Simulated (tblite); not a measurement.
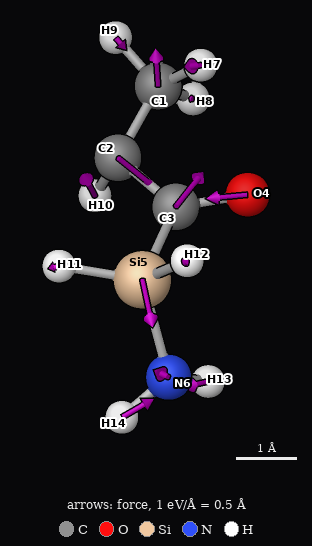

Starting geometry of C$_{3}$H$_{8}$NOSi (multiplicity 2) with the computed forces as purple arrows. Style: ball-and-stick. Shown from a free direction.

These are results of GFN2-xTB geometry optimisation, gas phase in tblite, not measurements. 

Q: Is this structure relaxed? If not, where do the atoms go?

A: It isn't relaxed: the largest force vector, on C2, is 2.97 eV/Å. The final displacements have little in common with the starting forces (cosine between the two patterns 0.25). The largest move after the best rigid fit is that of H9, 1.33 Å. By element the largest moves are H 1.33 Å, O 0.95 Å, C 0.50 Å, Si 0.47 Å, N 0.20 Å. Near-neighbour distances that change, for instance: C2–C3 1.500 → 1.368 Å, C3–Si5 1.836 → 1.966 Å, C2–H10 1.140 → 1.078 Å, Si5–N6 1.760 → 1.707 Å. Bond angles that change, for instance: C2–C3–O4 117.3° → 132.3°, C1–C2–C3 109.7° → 121.7°, C3–C2–H10 107.7° → 119.5°. Among other motions, groups turn about C3–Si5 by about 55°. After 162 geometry steps the energy has fallen by 31.3 kcal/mol. Cost: 1.4 s on 1 thread of Arm Neoverse N1, with other jobs on the host.
